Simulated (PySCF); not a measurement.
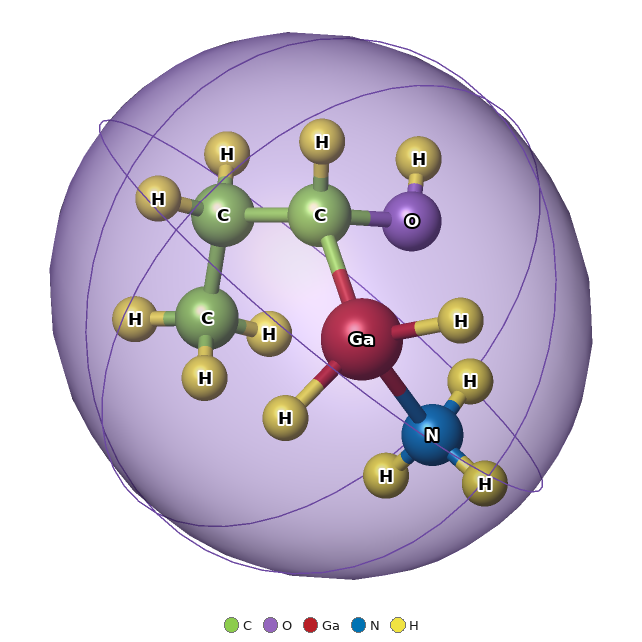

The ellipsoid shows the static dipole polarisability: its half-axes are proportional to the principal values. The computed structure is the end point of a GFN2-xTB optimisation. No frequency run is at hand to confirm it as a minimum. Level of theory: ωB97X-D/def2-SVPD (PySCF 2.14.0).

Question. Give the principal values, the mean and the anisotropy.

Answer. Principal values 79.6, 82.5, 93.3 bohr³; mean 85.1 bohr³ (12.62 Å³); anisotropy 12.5 bohr³, so the longest axis is 1.17 times the shortest.

The geometry is semi-empirical. Around Ga such bond lengths and angles can be off by a tenth of an ångström or more and by several degrees, and values that hang on the shape move with them.

Run time: the TDDFT wB97X-D/def2-SVPD run behind this (18 atoms in its input) needed 2.1 min of wall time on one thread of Arm Neoverse N1, with a peak memory of 0.99 GiB. The host was shared with other jobs.
